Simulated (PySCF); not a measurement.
# C₆H₁₆N₂Si: what the fields show

```xyz
25

C    -2.1047    1.9173   -0.4788
N    -1.5248    0.9294   -1.3425
C    -0.6773    0.0697   -0.9909
C     0.0123   -0.2394    0.3041
C    -0.8810   -0.1393    1.5482
N     0.6128   -1.5683    0.1582
C    -0.3189   -2.6760    0.0419
Si    1.5345    0.9492    0.3968
C     2.5517    0.7653   -1.1856
H    -2.5055    2.7039   -1.1205
H    -1.3948    2.3609    0.2248
H    -2.9355    1.4881    0.0854
H    -0.3275   -0.5650   -1.8020
H    -1.8405   -0.6290    1.3841
H    -1.0640    0.8919    1.8336
H    -0.3825   -0.6299    2.3849
H     1.2289   -1.7504    0.9451
H    -0.8801   -2.8853    0.9628
H    -1.0326   -2.4644   -0.7526
H     0.2440   -3.5707   -0.2257
H     2.3115    0.5489    1.5804
H     1.0831    2.3330    0.5916
H     3.4899    1.3049   -1.1066
H     2.0128    1.1573   -2.0431
H     2.7773   -0.2779   -1.3844
```

Geometry: GFN2-xTB.

These are results of PySCF, PBE0/pcSseg-1, SCF density, gas phase, non-relativistic, not measurements.

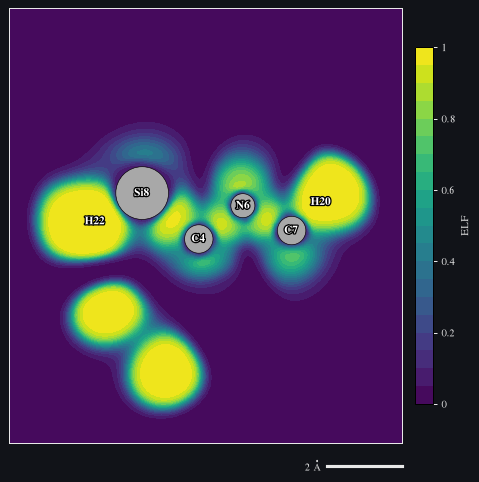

Figure 1. Electron localisation function on the plane of atoms C4, N6 and C7. Grey discs cover the atomic cores.

Question: Read the bonding off the picture.

Answer:
- The plane passes through C, N, Si and H nuclei.
- C–N (1.45 Å): the ELF peaks at about 0.95 between the atoms: a shared electron pair.
- C–Si (1.93 Å): the ELF peaks at about 0.95 between the atoms: a shared electron pair.
- C–H (1.09 Å): the ELF climbs to about 1 towards the hydrogen, as it does in any bond to H; a covalent bond by its length.

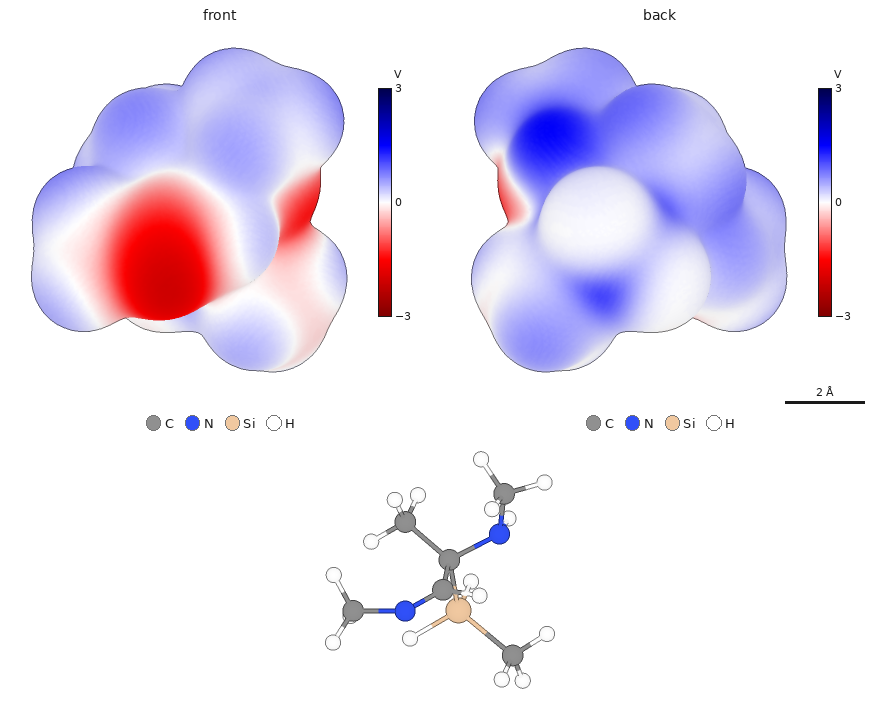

Figure 2. The electrostatic potential painted on the density surface at 0.002 e/bohr³, seen from the front and from behind; red is negative and blue positive. The bare structure is drawn below in the same view.

Question: Which sites attract a positive test charge, and which a negative one?

Answer: A positive charge is drawn to the negative regions and a negative charge to the positive ones. The most negative region (about −2.0 V) lies over N2, the most positive (about +1.4 V) over H17. N2 is a likely acceptor of a hydrogen bond.

The PBE0/pcSseg-1 NMR shielding run behind this (25 atoms in its input) took 79 s of wall time on one thread of Arm Neoverse V1, with a peak memory of 1.1 GiB. The host was shared with other jobs, which can slow a run.
